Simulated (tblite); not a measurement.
C$_{5}$H$_{8}$: molecular dynamics

System: C$_{5}$H$_{8}$.
Method: GFN2-xTB Langevin dynamics, gas phase (tblite 0.8.0).

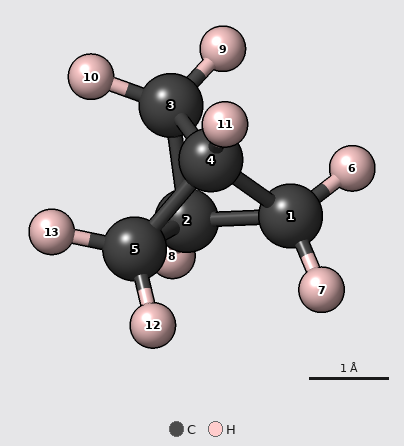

Figure 1. The structure as given in the input (ball-and-stick view, seen at a tilt; atoms are numbered from 1 in the order of the input).

### Input file
```
{"job": {"dt": 1.5, "steps": 8000, "equilibration": 400, "friction": 0.005, "h_mass": 4.0, "temperature": 500, "xc": "GFN2-xTB", "basis": "xTB", "kind": "md"}, "charge": 0, "multiplicity": 1}
C     -0.710486    -0.950198    -0.308850
C     -0.060087     0.321803    -0.875664
C      1.214504    -0.083106    -0.118228
C      0.057327    -0.321539     0.864762
C     -0.508028     1.033571     0.410789
H     -0.340207    -1.901687    -0.685575
H     -1.796433    -0.957611    -0.238649
H     -0.128722     0.697312    -1.891246
H      1.742533    -0.963521    -0.479361
H      1.913416     0.713629     0.128792
H      0.125728    -0.696596     1.880523
H     -1.577405     1.188511     0.540444
H      0.050306     1.921376     0.701352
```

The first line tells a small driver script what to run in tblite; the rest is the geometry in Å.

Machine: 1 CPU thread, shared host.

Command:
```bash
OMP_NUM_THREADS=1 python <driver script> task.json out
```

### The program's output
```
t/fs     T/K   E - E0/eV
     0.0    440.5     0.0000
   525.0    502.1     0.5504
  1050.0    462.9     0.6289
  1575.0    516.7     0.7455
  2100.0    502.4     0.7163
  2625.0    576.2     0.4053
  3150.0    383.8     0.6533
  3675.0    412.0     0.6977
  4200.0    396.9     0.5387
  4725.0    465.3     0.5603
  5250.0    520.3     0.7183
  5775.0    480.5     0.6648
  6300.0    461.3     0.7505
  6825.0    531.4     0.5177
  7350.0    387.8     0.6437
  7875.0    491.6     0.6848
  8400.0    551.7     0.8917
  8925.0    561.0     0.7063
  9450.0    544.7     0.8092
  9975.0    438.4     0.9341
 10500.0    411.2     0.6321
 11025.0    380.6     0.7498
 11550.0    376.3     0.9212
 12075.0    437.9     0.7201
 12600.0    299.2     0.4659
```

### Trajectory as extended XYZ (Å, eV, eV/Å), 8 of the 25 frames kept, from step=0 to step=8400
```
13
Properties=species:S:1:pos:R:3:forces:R:3 step=0 time_fs=0.0 energy=-400.42859 temperature=440.5
C    -0.7105   -0.9502   -0.3089   -0.0010   0.0010  -0.0020
C    -0.0601    0.3218   -0.8757    0.0000  -0.0020   0.0010
C     1.2145   -0.0831   -0.1182    0.0000   0.0010  -0.0020
C     0.0573   -0.3215    0.8648    0.0010   0.0000   0.0010
C    -0.5080    1.0336    0.4108    0.0000   0.0000   0.0000
H    -0.3402   -1.9017   -0.6856    0.0010   0.0000   0.0000
H    -1.7964   -0.9576   -0.2386   -0.0020   0.0000   0.0020
H    -0.1287    0.6973   -1.8912    0.0000   0.0000   0.0000
H     1.7425   -0.9635   -0.4794   -0.0010   0.0000   0.0000
H     1.9134    0.7136    0.1288    0.0010   0.0010   0.0010
H     0.1257   -0.6966    1.8805    0.0010  -0.0020   0.0000
H    -1.5774    1.1885    0.5404    0.0000   0.0000  -0.0010
H     0.0503    1.9214    0.7014   -0.0010   0.0010   0.0000
13
Properties=species:S:1:pos:R:3:forces:R:3 step=1050 time_fs=1575.0 energy=-399.68306 temperature=516.7
C     1.6534    2.5652    1.0249    0.3240   0.1670  -2.0010
C     2.5223    2.4331    2.2522    2.1380   4.1190   0.3910
C     3.4631    1.5981    1.4596    2.0190  -3.2450  -2.0940
C     2.0506    1.0848    1.0979   -0.9870  -0.9220   0.9770
C     1.7243    1.2818    2.6339   -1.0410  -0.8990  -0.9400
H     1.9582    3.1145    0.1071    0.2630  -0.1840   0.6950
H     0.6376    2.7845    1.2142   -1.1740   0.2350   0.1430
H     2.8501    3.2852    2.9067   -0.3350  -0.6380  -0.4350
H     4.0585    1.7991    0.5023   -0.8400   0.9870   1.3520
H     4.1393    0.8346    1.9637   -0.9070   0.8380   0.0840
H     1.7315    0.1758    0.4953    0.4330   1.3230   0.5200
H     0.7223    1.5976    2.8984   -0.3490  -0.6630   0.1380
H     2.1651    0.5858    3.2729    0.4560  -1.1180   1.1710
13
Properties=species:S:1:pos:R:3:forces:R:3 step=2450 time_fs=3675.0 energy=-399.73086 temperature=412.0
C     3.1022    0.7434    0.6446   -1.1120  -1.2370  -0.0040
C     2.3889    1.3178   -0.6802    1.3200  -2.2360   0.8360
C     3.1065    2.6454   -0.2640   -2.4770  -0.4450  -1.5780
C     2.4808    2.0552    1.0007    2.3570   2.0380   2.3820
C     1.2734    1.6758    0.2668   -2.3990   0.9010  -0.6640
H     4.1689    0.7310    0.7928    0.3440  -0.3460  -0.5270
H     2.6070   -0.1381    1.1498    0.5970   0.6510  -0.7090
H     2.3014    0.6879   -1.5978    0.2030   0.9930   0.4700
H     4.1422    2.5942   -0.5137    0.5490   0.5250   0.3930
H     2.5226    3.5162   -0.6237    0.8950  -0.1040  -0.0380
H     2.6445    2.5775    1.9709   -0.5880  -0.4200  -0.3610
H     0.5659    1.0113    0.7327    0.3210  -1.1200   0.0830
H     0.6174    2.4611   -0.0855   -0.0120   0.7980  -0.2830
13
Properties=species:S:1:pos:R:3:forces:R:3 step=3500 time_fs=5250.0 energy=-399.71025 temperature=520.3
C     2.4695    2.3779    4.8515   -0.4950  -1.4270  -2.8910
C     2.6206    3.0606    3.4451    0.6310  -2.2090   0.5110
C     2.4946    1.6403    2.7820    1.9680   0.8620   0.3340
C     3.4288    1.3834    4.0315   -3.4790   3.9640  -1.1620
C     4.1267    2.6213    3.5301    0.0120   1.4350   0.3830
H     1.4829    2.0740    5.2193    0.0820  -0.3220  -0.6600
H     2.9150    2.8846    5.6144    1.4750   1.3520   2.0070
H     2.1146    3.9971    3.1997    0.4940  -0.3340  -0.2840
H     1.5712    1.1901    2.7152   -1.9930  -0.9410   0.1100
H     3.0455    1.5499    1.8191   -0.5090  -0.0180   0.4920
H     3.8054    0.5645    4.4736    1.2580  -2.7610   0.8390
H     4.6997    3.1763    4.2327    0.6010   0.4930   0.8750
H     4.7115    2.5482    2.6303   -0.0450  -0.0940  -0.5520
13
Properties=species:S:1:pos:R:3:forces:R:3 step=4900 time_fs=7350.0 energy=-399.78485 temperature=387.8
C     2.4601   -2.2112    1.2482    0.0090   0.9780  -1.5770
C     2.9688   -1.7976    2.6140   -1.0650  -1.2060   2.1960
C     1.4113   -1.5177    2.9493    1.2500  -1.1260   1.6160
C     1.6551   -0.9208    1.6479    1.5310   0.4400  -3.2350
C     3.0357   -0.3279    2.1889   -1.6100  -1.0130  -0.6210
H     1.8205   -3.0921    1.0254    0.6880   0.3540   0.6130
H     3.1858   -2.0468    0.4023   -0.5980  -0.3250   0.7150
H     3.6394   -2.4072    3.3112   -0.6020   0.9710  -1.0190
H     0.7550   -2.3874    2.8958    0.0720   0.0800   0.5290
H     1.2588   -0.8666    3.8160   -0.2900  -0.2310  -0.1790
H     0.9121   -0.5238    0.9459    0.2460   0.4460   0.3850
H     3.8681   -0.0297    1.5512   -0.4420   0.0140  -0.0480
H     2.7082    0.3837    2.9155    0.8110   0.6170   0.6250
13
Properties=species:S:1:pos:R:3:forces:R:3 step=5950 time_fs=8925.0 energy=-399.72234 temperature=561.0
C     3.0801   -2.5123    3.6132    0.8950  -0.6090   0.9200
C     4.3245   -1.9146    2.9848   -0.2990   0.3610  -1.5990
C     3.6703   -0.4763    3.2127    0.4920  -2.8920  -0.6260
C     2.5304   -1.4483    2.7300    0.8170   2.2430  -0.7430
C     3.5350   -1.8740    1.6317   -0.6820  -0.3810   1.0040
H     3.2338   -2.3733    4.6482   -0.8910   0.7160   1.6160
H     2.8460   -3.5547    3.5461   -0.2390  -0.6070  -1.0120
H     5.3199   -2.3371    3.1585   -0.0980   0.6210  -0.1800
H     3.6667   -0.1177    4.2088   -0.0870   0.4610   0.7060
H     4.0356    0.1583    2.4406    0.0130   1.0390   0.0120
H     1.5495   -1.0732    2.5079   -0.5900  -0.2690   0.2570
H     3.2075   -2.7779    1.1846    0.2180  -1.2730  -0.3260
H     3.7427   -1.1884    0.8335    0.4520   0.5900  -0.0300
13
Properties=species:S:1:pos:R:3:forces:R:3 step=7350 time_fs=11025.0 energy=-399.67881 temperature=380.6
C    -0.2929   -1.3929    1.2421    2.1220   0.4590   0.9150
C     0.9986   -0.6171    1.8756   -0.7550   0.2630  -2.9810
C    -0.0150    0.3839    2.4525   -0.0420  -0.4310  -2.1370
C    -0.5570    0.0906    0.9846    1.5510  -0.4220   0.9850
C     0.9262    0.2142    0.5727   -0.4440   0.3930  -0.8720
H    -0.8412   -1.8621    2.0106   -0.9610  -0.4380   0.8390
H    -0.1411   -2.1258    0.4522    0.2200   0.4890  -0.3020
H     2.0455   -0.8579    2.0097   -0.4400  -0.7410   1.3540
H    -0.5592   -0.0005    3.2491   -1.1820  -0.5420   1.3560
H     0.2142    1.4158    2.5899    0.6550   0.5520   0.2130
H    -1.3693    0.4974    0.4225   -0.5440   0.2600   0.1070
H     1.2049   -0.2080   -0.4117   -0.1090  -0.1540   0.5920
H     1.3922    1.1902    0.6602   -0.0710   0.3140  -0.0680
13
Properties=species:S:1:pos:R:3:forces:R:3 step=8400 time_fs=12600.0 energy=-399.96273 temperature=299.2
C     4.2206   -1.1910    1.2507    0.9010  -0.4670  -0.4230
C     3.9902    0.1915    0.5921    0.6330  -0.5800   0.8230
C     2.5393    0.0268    1.1021   -1.2920   1.8810   0.9940
C     2.8572   -1.2994    0.5446   -0.4310  -2.5620  -0.1980
C     3.5114   -0.6191   -0.6311    0.2570   1.6270   0.2770
H     4.3000   -1.2117    2.3231   -0.3470  -0.0350   0.4600
H     5.0274   -1.8303    0.8378   -0.3180   0.4000   0.0600
H     4.6955    1.0693    0.6121   -0.9260  -0.8810   0.0370
H     2.2055    0.0300    2.1658    0.9400   0.2140  -0.3940
H     1.8055    0.6333    0.5732   -0.1420   0.0260  -0.2680
H     2.1677   -2.2128    0.5218    0.9560   1.1850  -0.0210
H     4.2394   -1.0849   -1.2199    1.1840  -1.1010  -0.4930
H     2.9903    0.0441   -1.2661   -1.4140   0.2920  -0.8540
```

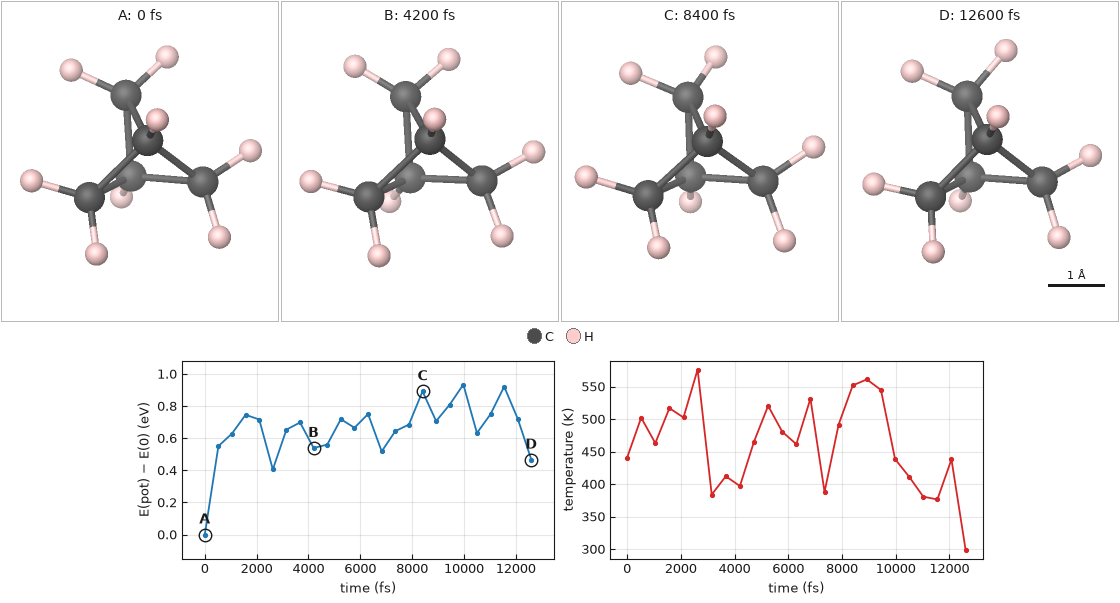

Figure 2. Frames of the molecular dynamics (ball-and-stick, seen at a tilt) above the curves, on which the letters mark them. The trajectory kept here has 25 frames over 12600 fs. The temperature starts at 440 K, ranges from 299 to 576 K and averages 452 K over the second half. The potential energy ends 0.466 eV above its first value. After an unweighted best fit of the last frame on the first, the root-mean-square displacement is 0.09 Å, and H9 has moved furthest (0.19 Å).

### Summary

- outcome: finished
- mean temperature over the second half: 452 K
- trajectory: 25 frames kept, 12600 fs
- wall time: 45 s
- peak memory: 0.44 GiB

Hardware: one thread of Arm Neoverse N1. The machine was shared with other jobs.
